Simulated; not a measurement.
# TaGeS2Br: what a guessed cell relaxes into, part 2 of 2

The task: take a trial cell of TaGeS2Br to zero force and stress.

DFT PBE, scalar-relativistic, plane waves, PAW.

## (5) Final relaxation

The end of the coarse run is made exact in the group found at a tolerance of 0.06 Å and reduced to its primitive cell.

Input file input.yaml:

```yaml
crystal:
  lattice:
    - [4.7020446455, 0.0, 0.0]
    - [0.0, 4.7020446455, 0.0]
    - [0.0, 0.0, 4.9925666706]
  atoms:
    - { symbol: Ta, position: [0.5, 0.5, 0.5], spin: 2.53 }
    - { symbol: Ge, position: [0.0, 0.0, 0.0] }
    - { symbol: S, position: [0.5, 0.0, 0.0] }
    - { symbol: S, position: [0.0, 0.5, 0.0] }
    - { symbol: Br, position: [0.0, 0.0, 0.5] }
basis:
  ecutwfc: 420
kpoints:
  mp_grid: { grid: [8, 8, 8] }
hamiltonian:
  xc: pbe
scf:
  occupations: { method: gaussian, width: 0.1 }
output:
  forces: true
  stress: true
  eigenvalues: true
  populations: true
magnetization:
  spin_polarized: true
relax:
  adjacent_minimum: "off"
  f_tol: 0.01
  max_steps: 80
  cell: { stress_tol: 0.05 }
```

On the command line:

```
$ dft run input.yaml --threads 1 --pin off --max-ram 2048MiB --backend cpu --events-out ev --progress --plain --runs-dir out
```

The log of the run, shortened:

```text
Warning: RAYON_NUM_THREADS=1 ignored (pool sized by the plan → 1); use --threads N
[...]
Pseudopotentials: kind: paw
Pseudopotential: Ta, paw, valence charge 13, recommended cutoff 420 eV (normal), Ta.paw
Pseudopotential: Ge, paw, valence charge 14, recommended cutoff 420 eV (normal), Ge.paw
Pseudopotential: S, paw, valence charge 6, recommended cutoff 420 eV (normal), S.paw
Pseudopotential: Br, paw, valence charge 7, recommended cutoff 420 eV (normal), Br.paw
Functional definition: PBE
[...]
Crystal: 5 atoms, lattice volume = 110.382 Å³
Basis set: ecut = 420 eV, 2161 PW (Γ), exchange–correlation on 64×64×72 points (8 copies of the dense FFT grid, shifted against one another)
Bands: 30, of which v1, the nominal top of the filled ones, is band 23 counted from 1 (22 counted from 0)
Symmetry: 16 space group operations
Space group: P4/mmm (ITA 123), of the structure as read, at distance tolerance 4.8e-5 Å
[...]
  cell:  # Å, volume = 109.9123 Å³
    - [4.723323468858596, 7.551294975135531e-34, -3.0205179900542125e-33]
    - [1.1326942462703296e-33, 4.723323468858596, -1.8878237437838827e-33]
    - [-3.608037759055537e-33, -2.0044654216975205e-33, 4.926641170642053]
  atoms:
    - { symbol: Ta, position: [0.5, 0.5, 0.49999999999999994] }
    - { symbol: Ge, position: [2.6187625495045134e-35, -2.5391636878348324e-35, -6.750790975962299e-36] }
    - { symbol: S, position: [0.5, 1.8956528905776371e-34, 4.448289053803732e-35] }
    - { symbol: S, position: [5.227925236295105e-36, 0.5, -4.9425433931152033e-36] }
    - { symbol: Br, position: [-5.259124790115371e-35, -9.243067816396866e-35, 0.49999999999999994] }
--- Löwdin populations: 5 sites ---
  site symbol       q [e]    m [muB]
     0     Ta     12.3228     2.8881
     1     Ge     13.6858    -0.0219
     2      S      6.3503    -0.1657
     3      S      6.3503    -0.1657
     4     Br      6.9591    -0.0320
  spilling = 0.007212 (of n_electrons = 46.000000)
```

Run time: 3.8 min. Hardware: 1 thread of Arm Neoverse N1, shared host; peak memory 0.72 GiB.

Relaxation path:

| step | energy from step 1 (eV/cell) | largest force component (eV/Å) | pressure (GPa) | volume (Å³) |
| --- | --- | --- | --- | --- |
| 1 | 0.0000 | 0.0000 | -0.13 | 110.38 |
| 2 | -0.0089 | 0.0000 | 0.04 | 109.91 |
| 3 | -0.0095 | 0.0000 | 0.02 | 109.91 |
| 4 | -0.0095 | 0.0000 | 0.02 | 109.91 |

Step 1 is the start. Step 4 repeats the geometry before it on a plane-wave basis chosen anew for that cell, so its energy need not be comparable with the rows above.

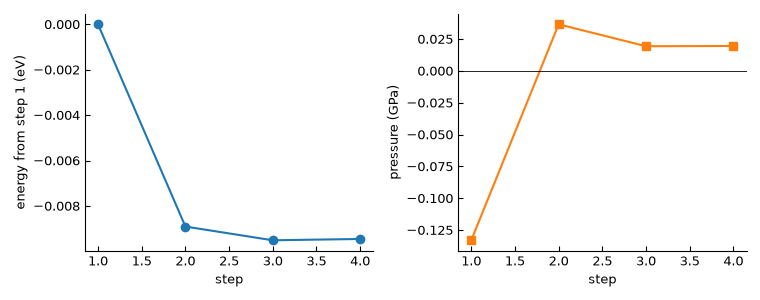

Energy and pressure along the relaxation.

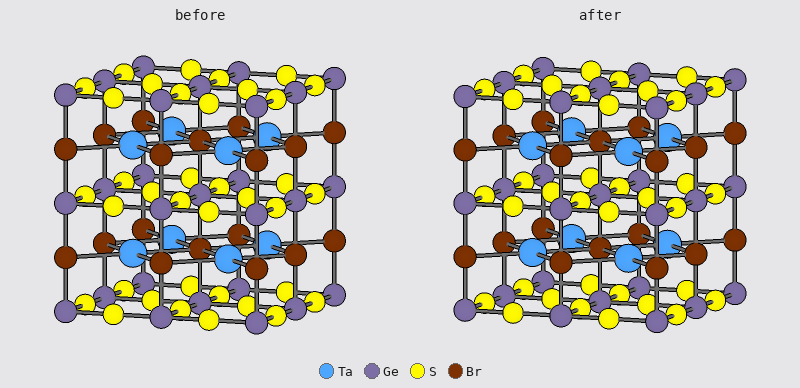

Before and after, at one scale. The change is too small to see at this scale.

|  | before | after | change |
| --- | --- | --- | --- |
| a (Å) | 4.702 | 4.723 | +0.5 % |
| b (Å) | 4.702 | 4.723 | +0.5 % |
| c (Å) | 4.993 | 4.927 | -1.3 % |
| volume (Å³/atom) | 22.08 | 21.98 | -0.4 % |
| shortest distance (Å) | 2.351 | 2.362 | +0.5 % |
| space group (0.01 Å) | P4/mmm | P4/mmm | same |

The run keeps the 16 symmetry operations of the start, so it could not have lowered the symmetry.

By site:

```
atom  moment in the atom's sphere (μB)  Löwdin electrons
 Ta1                              2.24             12.32
 Ge2                             -0.02             13.69
  S3                             -0.11              6.35
  S4                             -0.11              6.35
 Br5                             -0.02              6.96
```

The Löwdin counts miss 0.33 of the 46 electrons, which the atomic orbitals do not span, so they are no charges.

## (6) Results

What follows sums up all 2 parts. Changes of volume or cell count from the first structure of part 1.

| quantity | value |
| --- | --- |
| symmetry at the end (tolerance 0.05 Å) | space group P4/mmm (No. 123) |
| conventional cell | a = 4.723 Å, b = 4.723 Å, c = 4.927 Å, α = 90.00°, β = 90.00°, γ = 90.00° |
| volume | 21.98 Å³/atom |
| energy over the elements | +0.88 eV/atom |
| gap on the mesh | none (metal) |
| total moment | 2.57 μB/cell |

In words: The space group P4/mmm (No. 123) is kept, and the volume per atom grows by 14.1 % from the first guess. The formation energy is positive, so the separate elements lie lower. No finished test with a distortion of lower symmetry is shown, so the end may be a saddle point. The runs treat Ta without spin-orbit coupling. Other magnetic orders were not searched.
